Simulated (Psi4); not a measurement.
# B2PLYP/cc-pVTZ (density fitting, density fitting for correlation, sweep point 2) run of AlCl2F (SMILES [F][Al]([Cl])[Cl])

What is the energy change on altering one bond length of AlCl2F at B2PLYP/cc-pVTZ (density fitting, density fitting for correlation, sweep point 2)? 

The results are computed with Psi4 1.11.

### Step 1. Starting point

AlCl2F has 4 atoms, charge 0, and is taken as a singlet. SMILES: `[F][Al]([Cl])[Cl]`. Geometry: relaxed at PBE0-D4/def2-TZVP.

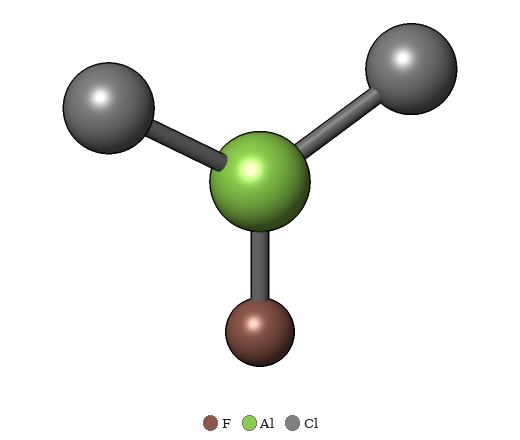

The structure, seen from a chosen angle (fluorine brown, aluminium green, chlorine grey).

### Step 2. The energy at B2PLYP/cc-pVTZ (density fitting, density fitting for correlation, sweep point 2)

File calc.in:

```
memory 1600 MB

molecule mol {
  F      0.087420     0.388220     1.682350
  Al     0.004800     0.021530     0.093600
  Cl     1.223040    -1.463690    -0.663450
  Cl    -1.315270     1.053930    -1.112510
  symmetry c1
}

set globals {
  basis                cc-pVTZ
  reference            rks
  puream               true
  scf_type             df
  dft_radial_points    99
  dft_spherical_points 590
  num_frozen_docc      16
}

e_tot, wfn = energy('b2plyp', return_wfn=True)
print_variables()
```

Command:

```bash
$ psi4 calc.in calc.out -n 1
```

calc.out:

```text
[...]
  Running in c1 symmetry.
[...]
  Nuclear repulsion =  244.295361750994289
[...]
  Multiplicity = 1
[...]
  Nalpha       = 28
  Nbeta        = 28
[...]
    Number of basis functions: 132
[...]
   @DF-RKS iter   1: -1262.24312560630710   -4.97701e-01   4.03139e-03 ADIIS/DIIS
[...]
   @DF-RKS iter   7: -1262.33694224387750   -2.26928e-07   9.50849e-07 DIIS
[...]
    Orbital Energies [Eh]
    ---------------------
    Doubly Occupied:
       1A   -102.940039     2A   -102.940038     3A    -57.154546
       4A    -25.344884     5A     -9.930363     6A     -9.930360
       7A     -7.568188     8A     -7.568186     9A     -7.565952
      10A     -7.565950    11A     -7.565457    12A     -7.565456
      13A     -4.533472    14A     -2.991030    15A     -2.987160
      16A     -2.986987    17A     -1.337614    18A     -0.954989
      19A     -0.943453    20A     -0.582522    21A     -0.528870
      22A     -0.526056    23A     -0.499862    24A     -0.454607
      25A     -0.423265    26A     -0.420341    27A     -0.408728
      28A     -0.398988
[...]
  @DF-RKS Final Energy: -1262.33694224387750
   => Energetics <=
    Nuclear Repulsion Energy =            244.2953617509942887
    One-Electron Energy =               -2234.8106797108566752
    Two-Electron Energy =                 769.0949002394379477
    DFT Exchange-Correlation Energy =     -40.9165245234530275
    Empirical Dispersion Energy =           0.0000000000000000
    VV10 Nonlocal Energy =                  0.0000000000000000
    Total Energy =                      -1262.3369422438775018
[...]
 Multipole Moments:
 ------------------------------------------------------------------------------------
     Multipole            Electronic (a.u.)      Nuclear  (a.u.)        Total (a.u.)
 ------------------------------------------------------------------------------------
 L = 1.  Multiply by 2.5417464519 to convert [e a0] to [Debye]
 Dipole X            :          0.0395548           -0.0483080           -0.0087532
 Dipole Y            :          0.1762545           -0.2145795           -0.0383249
 Dipole Z            :          0.7647213           -0.9299528           -0.1652314
 Magnitude           :                                                    0.1698436
[...]
```

Wall time 20 s (1 thread of Intel Xeon at 2.70GHz, shared host); peak memory 1 GiB.

### Step 3. The distorted shape, same level

File job.in:

```
memory 1600 MB

molecule m {
  F      0.103942     0.461551     2.000069
  Al     0.004800     0.021530     0.093600
  Cl     1.223040    -1.463690    -0.663450
  Cl    -1.315270     1.053930    -1.112510
  symmetry c1
}

set {
  basis cc-pVTZ
  puream true
  scf_type df
  dft_radial_points 99
  dft_spherical_points 590
  num_frozen_docc 16
}

e_tot, wfn = energy("b2plyp", return_wfn=True)
```

Command:

```bash
$ psi4 -n 1 job.in job.out
```

job.out:

```text
[...]
  Running in c1 symmetry.
[...]
  Nuclear repulsion =  233.969450073722243
[...]
  Multiplicity = 1
[...]
  Nalpha       = 28
  Nbeta        = 28
[...]
    Number of basis functions: 132
[...]
   @DF-RKS iter   1: -1262.19422606670605   -5.97638e-01   4.11491e-03 DIIS/ADIIS
[...]
   @DF-RKS iter   8: -1262.30010777392067   -4.35800e-08   4.85405e-07 DIIS
[...]
    Orbital Energies [Eh]
    ---------------------
    Doubly Occupied:
       1A   -102.954036     2A   -102.954035     3A    -57.193377
       4A    -25.304103     5A     -9.943971     6A     -9.943968
       7A     -7.581916     8A     -7.581915     9A     -7.579487
      10A     -7.579486    11A     -7.578995    12A     -7.578994
      13A     -4.564774    14A     -3.022934    15A     -3.018902
      16A     -3.017421    17A     -1.262492    18A     -0.967439
      19A     -0.955589    20A     -0.541644    21A     -0.484679
      22A     -0.479505    23A     -0.463509    24A     -0.454492
      25A     -0.434144    26A     -0.429848    27A     -0.419931
      28A     -0.410269
[...]
  @DF-RKS Final Energy: -1262.30010777392067
   => Energetics <=
    Nuclear Repulsion Energy =            233.9694500737222427
    One-Electron Energy =               -2213.9453567148975708
    Two-Electron Energy =                 758.5494592328956287
    DFT Exchange-Correlation Energy =     -40.8736603656411859
    Empirical Dispersion Energy =           0.0000000000000000
    VV10 Nonlocal Energy =                  0.0000000000000000
    Total Energy =                      -1262.3001077739208995
[...]
 Multipole Moments:
 ------------------------------------------------------------------------------------
     Multipole            Electronic (a.u.)      Nuclear  (a.u.)        Total (a.u.)
 ------------------------------------------------------------------------------------
 L = 1.  Multiply by 2.5417464519 to convert [e a0] to [Debye]
 Dipole X            :          0.0152448           -0.0538705           -0.0386257
 Dipole Y            :          0.0683149           -0.2392679           -0.1709530
 Dipole Z            :          0.2969876           -1.0369197           -0.7399320
 Magnitude           :                                                    0.7604053
[...]
```

It took 17 s on 1 thread of Intel Xeon at 2.70GHz, shared host; peak memory 1 GiB.

### Step 4. What came out

At B2PLYP/cc-pVTZ (density fitting, density fitting for correlation, sweep point 2), 16 core orbitals frozen:

| quantity | value |
| --- | --- |
| first shape: total energy | -1262.56126 Eh |
| first shape: HOMO energy (SCF part's orbitals) | -10.86 eV |
| first shape: LUMO energy (SCF part's orbitals) | -0.24 eV |
| first shape: HOMO–LUMO gap (SCF part's orbitals) | 10.62 eV |
| distorted shape: total energy | -1262.52869 Eh |
| distorted shape: HOMO energy (SCF part's orbitals) | -11.16 eV |
| distorted shape: LUMO energy (SCF part's orbitals) | -0.92 eV |
| distorted shape: HOMO–LUMO gap (SCF part's orbitals) | 10.24 eV |
| energy change with the F1–Al2 bond stretched from 1.633 to 1.959 Å | 0.886 eV |

**Reading.** With the F1–Al2 bond stretched from 1.633 to 1.959 Å the energy rises by 0.89 eV (20.4 kcal/mol). The first shape isn't relaxed at this level, so the change isn't measured from a minimum.
